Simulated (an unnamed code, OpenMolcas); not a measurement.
**CH5AsSi (SMILES C1[SiH2][AsH]1): methods side by side**

The species is CH5AsSi (8 atoms), meant as a singlet with charge 0. As SMILES, `C1[SiH2][AsH]1`. The coordinates come from a PBE0-D4/def2-TZVP relaxation.

Each level gives the HOMO–LUMO gap (eV). The values are calculated.

```json
{"level": "SVWN5/def2-SVP", "kind": "LDA", "program": "OpenMolcas", "value (eV)": "4.91"}
{"level": "PBE/def2-SVP", "kind": "GGA", "program": "OpenMolcas", "value (eV)": "4.97"}
{"level": "M06-L/def2-SVP", "kind": "meta-GGA", "program": "OpenMolcas", "value (eV)": "5.36"}
{"level": "TPSS/def2-SVP", "kind": "meta-GGA", "program": "OpenMolcas", "value (eV)": "5.19"}
{"level": "BHLYP/def2-SVP", "kind": "global hybrid", "program": "OpenMolcas", "value (eV)": "8.55"}
{"level": "M06-2X/def2-SVP", "kind": "hybrid meta-GGA", "program": "OpenMolcas", "value (eV)": "8.44"}
{"level": "PBE0/def2-SVP", "kind": "global hybrid", "program": "unnamed code", "value (eV)": "6.78", "CPU time": "19 s"}
{"level": "B2PLYP/def2-SVP", "kind": "double hybrid", "program": "OpenMolcas", "value (eV)": "8.76"}
```

All-electron rows without a relativistic Hamiltonian named are non-relativistic. The values span 4.91 to 8.76 eV. Orbital gaps aren't excitation energies, and those of double hybrids come from the SCF part alone; they tend to grow with the share of exact exchange. Times are those of the runs behind each value, whatever else they computed, on shared processors: orders of magnitude only.

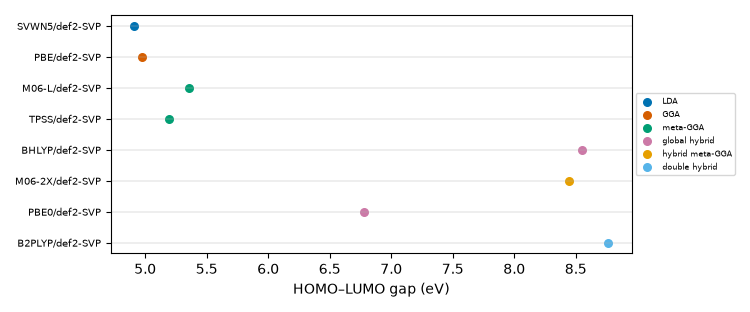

The values of the table, level by level.

Hardware for the timed runs behind this: one thread of Intel Xeon Platinum 8259CL (Skylake/Cascade Lake). The hosts were shared with other jobs. The unnamed code was a development build.
